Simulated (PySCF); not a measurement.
```xyz
5
charge 1, multiplicity 1
Ta    0.0000    0.0000    0.0000
Cl    1.8250    0.0010   -1.2926
Cl    0.0013    1.8247    1.2930
Cl   -1.8270    0.0016   -1.2897
Cl    0.0007   -1.8273    1.2893
```

Computed geometry: PBE/def2-SVP with core potentials optimisation.

Work out the structure from the coordinates.

The species is TaCl₄⁺. This geometry has Td symmetry. Coordination: 1 Ta tetrahedral.

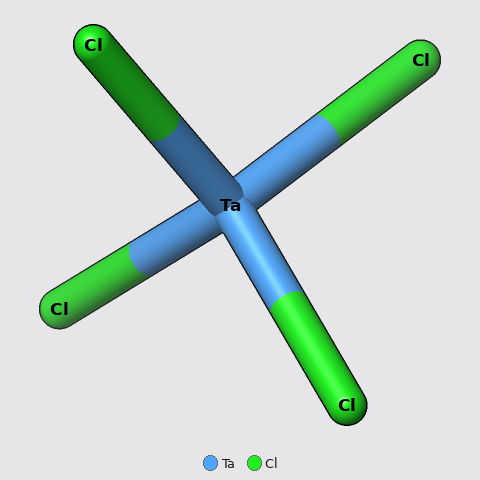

The search tried a few shapes and spins; others may lie lower.

The run behind this (5 atoms in its input) took 26 s on 4 threads (processor not recorded).
